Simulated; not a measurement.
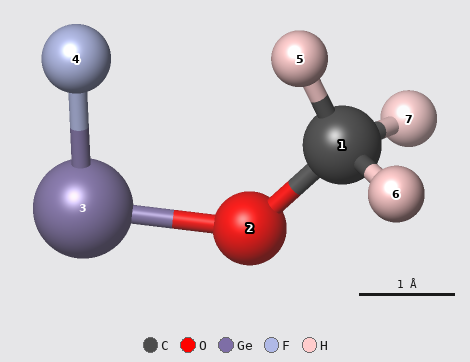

The structure (ball-and-stick view, seen at a tilt; atoms are numbered from 1 in the order of the input). Sticks mark near contacts.

**Single-point calculation of CH$_{3}$FGeO**

CH$_{3}$FGeO, computed with HF/def2-SVP, RHF.

The geometry was optimised with r2SCAN/def2-SVP.

**Input file**
```yaml
basis:
  gaussian: {orbitals: def2-SVP}
crystal:
  periodic: [false, false, false]
  atoms:
    - {symbol: C, position_ang: [-0.501094, 0.489107, 0.392981]}
    - {symbol: O, position_ang: [0.418299, 0.630146, -0.675799]}
    - {symbol: Ge, position_ang: [1.449995, -0.614727, -1.405572]}
    - {symbol: F, position_ang: [0.948052, -1.977785, -0.391238]}
    - {symbol: H, position_ang: [-0.536568, -0.544980, 0.771910]}
    - {symbol: H, position_ang: [-0.210775, 1.166141, 1.213731]}
    - {symbol: H, position_ang: [-1.506410, 0.783897, 0.048487]}
magnetization: {spin_polarized: false, initial_magnetization: 0}
hamiltonian: {xc: hf}
```

Hardware: 1 thread of Arm Neoverse V1, 24 GiB of memory available, shared host.

Command:
```bash
dft run job.yaml --threads 1 --pin off --max-ram 3480MiB --events-out events.jsonl --progress --plain --runs-dir runs
```

**The program's output**
```
Functional definition: HF
  name "HF"
  exchange = exact_x
  correlation = 0
871 factors; integrals over basis functions are off by at most 1.2e-3 eV
mean field evaluation 1: about -62280.8245 eV, gradient 3.9e1 eV
mean field evaluation 2: about -62280.8722 eV, gradient 3.9e1 eV
mean field evaluation 4: about -62284.0155 eV, gradient 2.8e0 eV
mean field evaluation 8: about -62284.0523 eV, gradient 9.8e-2 eV
mean field -62284.05237265 eV, -2288.8967070478 hartree, gradient 2.2e-5 eV, S^2 0.000000; 0 other end points of the search recorded, 0 dependent functions left out
reference -62284.05237265 eV, -2288.8967070478 hartree; 29, 29 occupied and 60, 60 virtual orbitals, 871 factors
Total energy: -62284.05237265 eV, -2288.8967070478 hartree
```

**Summary**

```csv
quantity,value
outcome,converged
total energy,−2288.896707 hartree
basis functions,89
SCF solution under orbital rotations,stable
wall time,1.2 s
peak memory,0.14 GiB
```
